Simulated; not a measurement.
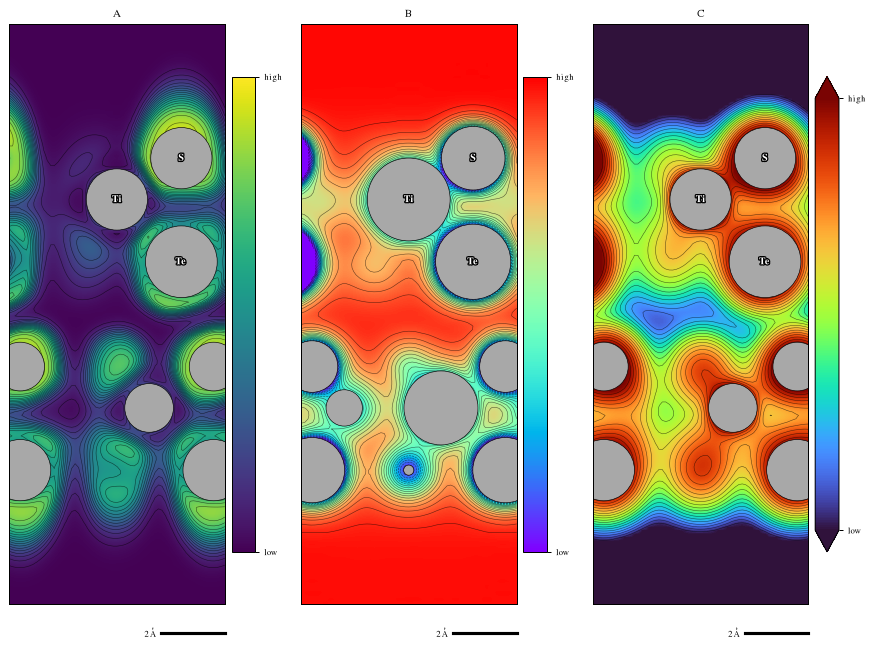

TiTeS (slab): 3 fields on the (110) plane of the calculation cell, a cut from vacuum to vacuum, with unlabelled colour scales. Grey discs cover the atomic cores.

Computed without spin polarisation.

Theory: DFT PBE+D3(BJ), scalar-relativistic, plane waves, PAW.

### Which field does each panel show? The fields are: electron localisation function, electrostatic potential energy of an electron and valence pseudo-density.

Panel A: electron localisation function. Panel B: electrostatic potential energy of an electron (low next to the atoms, rising into the space between them). Panel C: valence pseudo-density. From the grid: Ti–S (2.40 Å): the density is about 0.5 e/Å³ at the midpoint; the ELF peaks at about 0.85 in the valence shell of S, 0.8 Å from its nucleus, and is about 0.50 at the midpoint. Ti–Te (2.81 Å): ρ at the midpoint is about 0.35 e/Å³; the ELF peaks at about 0.70 between the atoms.

Time and hardware: the PBE+D3(BJ) relaxation behind this (6 atoms in its input) took 5.6 min on one thread of Arm Neoverse V2, with a peak memory of 0.81 GiB. The host was shared, so the time is rough. The program was a development build.
